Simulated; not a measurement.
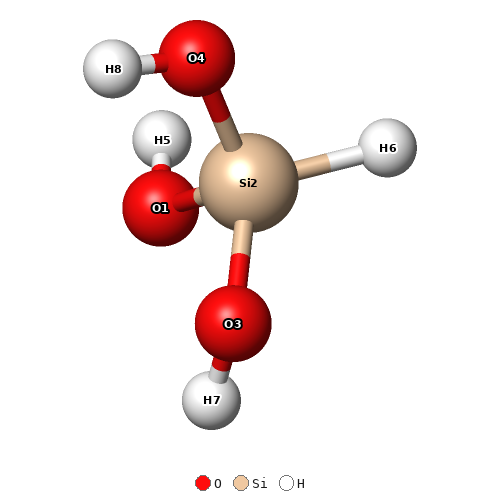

The system is H₄O₃Si (SMILES O[SiH](O)O) with the probe H2O; the picture shows it without the atoms that are moved over the map. The probe is moved over a plane parallel to the molecule's main plane, 5.00 Å above it. First axis: x of the probe's O atom. Second axis: y of the probe's O atom. Nothing is relaxed (molecule and probe rigid, the probe upright with O nearest the plane). The scan uses a 9 × 11 grid. Points are written as (first, second). Energies: kJ/mol, counted from the lowest grid point. All numbers below come from RKS PBE-D4/def2-SVPD.

Range: x of the probe's O atom from −2.76 to 2.76 Å; y of the probe's O atom from −3.45 to 3.45 Å.

What will the energy surface look like?

Answer. The lowest grid point is at (0.69 Å, 0.69 Å). No other kind of well shows on this grid. The highest grid point, (−2.76 Å, −3.45 Å), lies 3.95 kJ/mol above the lowest. Fitted over the points near the minimum, the curvatures are about 0.0073 and 0.011 eV/Å² along the soft and the stiff direction.

```csv
"y of the probe's O atom ↓, x of the probe's O atom →",−2.76,−2.07,−1.38,−0.69,0.00,0.69,1.38,2.07,2.76
3.45,3.35,2.95,2.43,1.87,1.40,1.15,1.14,1.34,1.68
2.76,3.41,2.92,2.28,1.59,1.05,0.80,0.85,1.13,1.55
2.07,3.44,2.86,2.06,1.23,0.65,0.46,0.61,0.99,1.46
1.38,3.44,2.73,1.78,0.88,0.29,0.14,0.41,0.89,1.42
0.69,3.42,2.61,1.58,0.70,0.16,0.00,0.30,0.86,1.43
0.00,3.45,2.63,1.64,0.84,0.35,0.18,0.45,0.98,1.52
−0.69,3.54,2.87,2.02,1.32,0.88,0.73,0.92,1.29,1.69
−1.38,3.68,3.21,2.60,2.02,1.65,1.50,1.55,1.72,1.94
−2.07,3.81,3.53,3.15,2.76,2.46,2.27,2.17,2.15,2.22
−2.76,3.91,3.76,3.56,3.32,3.08,2.85,2.66,2.53,2.49
−3.45,3.95,3.90,3.79,3.65,3.46,3.23,3.01,2.83,2.73
```

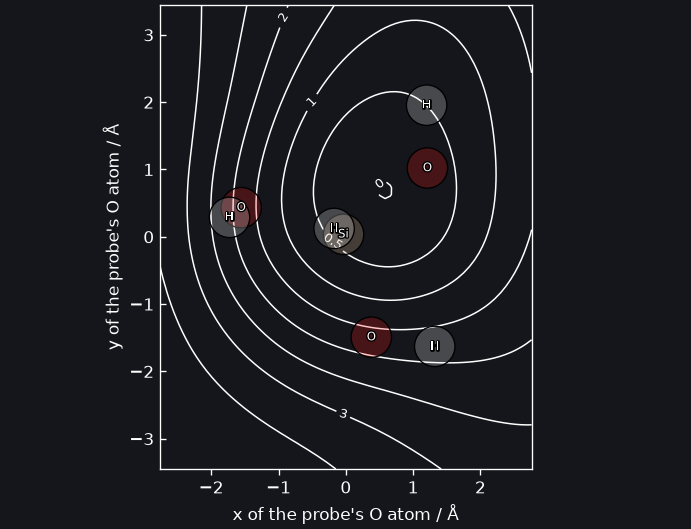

Drawn: contour lines labelled in kJ/mol, labelled circles for the molecule's atoms, projected on the plane. Between grid points the surface is interpolated.

Each point was launched as `dft run input.yaml --threads 1 --pin off --max-ram 2560MiB --backend cpu --events-out ev --progress --plain --runs-dir out`. Time for the 99 points that were run: 13 min on 1 thread of Arm Neoverse V1, on a shared host.
